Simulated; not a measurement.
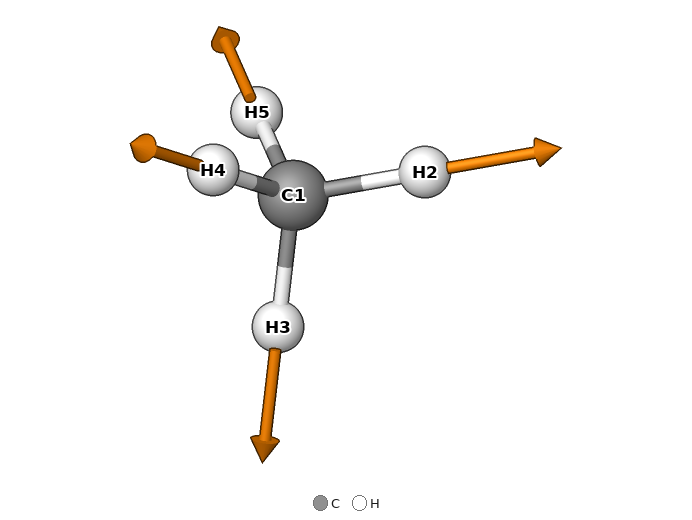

The arrows show one normal mode. Harmonic vibrations computed with RKS PBE0-D4/def2-TZVP at a stationary point of the same level.

Describe the motion.

Mostly in-phase stretching of 4 C–H bonds.

Estimate its harmonic wavenumber.

3047 cm⁻¹; it is mode 6 of 9 counted from the lowest.

Timing: the PBE0-D4/def2-TZVP vibrational analysis behind this (5 atoms in its input) needed 2.3 s on 8 threads of Arm Neoverse V2. The host was shared with other jobs. The program was a development build.
